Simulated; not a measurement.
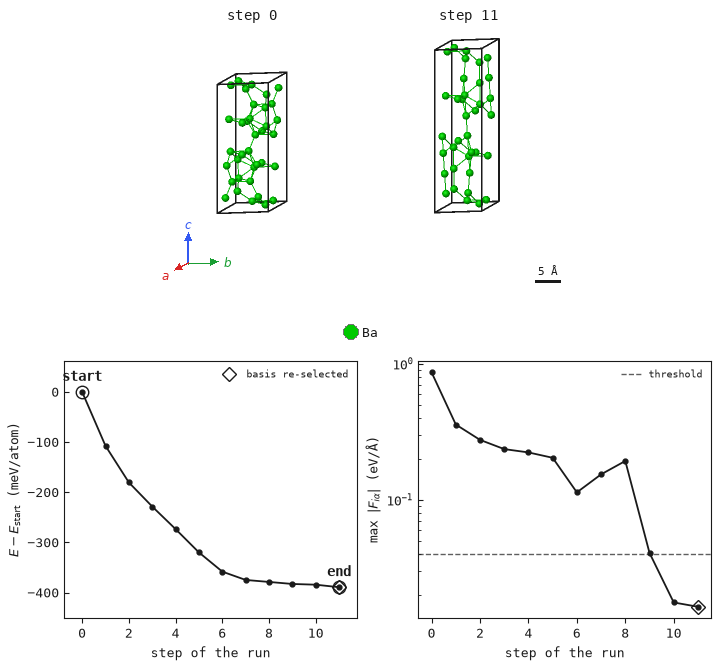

First and last geometry of a relaxation of crystalline Ba (built on the alpha-boron_166 type) (coarse preliminary run), with the history of the run. A ball-and-stick model of the conventional cell (3 times the calculation's cell), seen slightly off an axis. Lengths and directions refer to the drawn axes.

Case: alpha-boron type (R-3m, No. 166).

The calculation used DFT PBE, scalar-relativistic, plane waves, PAW. (plane-wave cutoff 420 eV; k-point mesh 3 × 3 × 3; occupations gaussian; smearing width 0.1 eV; no spin polarisation; cell and atoms relaxed; force threshold 0.04 eV/Å; at most 70 steps)

Question: What do the curves and the structures tell?

Answer: It converged. The largest moves relative to the cell, 0.98 Å, are those of Ba atoms. The drawn cell changes as follows: a = b 10.398 → 9.621 Å (−7.5 %), c 26.599 → 33.544 Å (+26.1 %); the volume changes by +8.0 %. Some distances before and after: Ba–Ba 3.708 → 5.115 Å, Ba–Ba 3.533 → 4.157 Å, Ba–Ba 3.806 → 4.325 Å, Ba–Ba 4.257 → 3.873 Å. Bonds break: Ba–Ba (3.71 → 5.12 Å). Bond angles that change, for instance: Ba–Ba–Ba 129.2° → 180.0°, Ba–Ba–Ba 107.0° → 87.1°, Ba–Ba–Ba 124.0° → 128.8°. The space group stays R-3m (No. 166). Over 10 accepted moves (11 points after the start) the energy falls by 389 meV per atom. The largest force component goes from 0.86 to 0.016 eV/Å. Pressure: 1.57 GPa at the start and 0.09 GPa at the end. The SCF was repeated once at an unchanged geometry on a basis and grid sized afresh for the cell, which shifted the energy by 5.0 meV per atom at most.

The PBE cell relaxation behind this (12 atoms in its input) needed 47 s on 4 threads (processor not recorded). The program was a development build.
